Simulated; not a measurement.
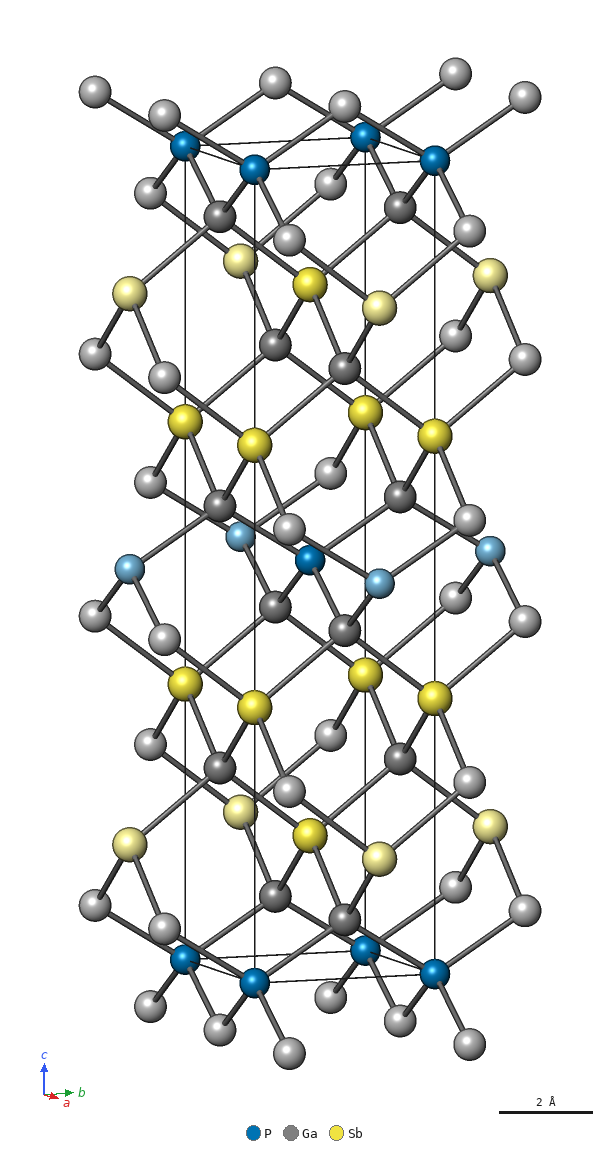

Structure drawing (ball-and-stick), viewed slightly off an axis. The edges of the conventional unit cell are marked. Atoms of adjacent cells appear where they bond to atoms in the box, in fainter colours.

Ga$_{3}$Sb$_{2}$P, space group I-4m2 (No. 119), a = 4.175 Å, b = 4.175 Å, c = 17.734 Å, α = 90.00°, β = 90.00°, γ = 90.00°. The structure comes from a structure type filled with these elements by a generator (whether the compound takes this form wasn't checked). Earlier steps of the study may have refined or changed the cell and positions. It was the input of a calculation with the program.

This one geometry was computed with an electronic-structure code (DFT, plane waves, PAW) at four levels of theory: r2SCAN, HSE06, PBE with spin-orbit coupling and PBE. It was relaxed beforehand with r2SCAN.

Which level gives the highest pressure at this volume, and what does that say about its equilibrium volume?

Highest: PBE with spin-orbit coupling (2.1 GPa) and PBE (2.1 GPa), which points to the largest equilibrium volume. Lowest, with the smallest volume: r2SCAN (0.0 GPa) and HSE06 (0.2 GPa). Levels within 0.5 GPa of each other can't be told apart.

How does the band gap change with the level of theory?

PBE: a gap of 0.09 eV, direct; PBE with spin-orbit coupling: a gap of 0.10 eV, indirect, though the smallest direct gap is only 3 meV larger; r2SCAN: a gap of 0.46 eV, direct; HSE06: a gap of 0.80 eV, direct.

Collect the results in a table.

| level | cutoff (eV) | k-mesh of the run's cell | gap (eV) | pressure (GPa) |
| --- | --- | --- | --- | --- |
| r2SCAN | 500 | 8×8×8 | 0.46 | 0.0 |
| HSE06 | 420 | 6×6×6 | 0.80 | 0.2 |
| PBE with spin-orbit coupling | 420 | 8×8×8 | 0.10 | 2.1 |
| PBE | 420 | 8×8×8 | 0.09 | 2.1 |

Gaps are taken on the k-mesh, the band path or extra points of each run.

Cost: 4 timed runs behind this (inputs of 6 atoms) took 10 s to 3 min of wall time each, on 2 threads of AMD EPYC 7R13 (Zen 3), plus one NVIDIA H100 GPU for 2 of the runs. For example: PBE band structure, 27 s on 2 threads; r2SCAN single point, 30 s on 2 threads; HSE06 single point, 3 min on one NVIDIA H100 GPU, with 2 threads. Each time covers all that its run computed. The hosts were shared with other jobs. The program was a development build.
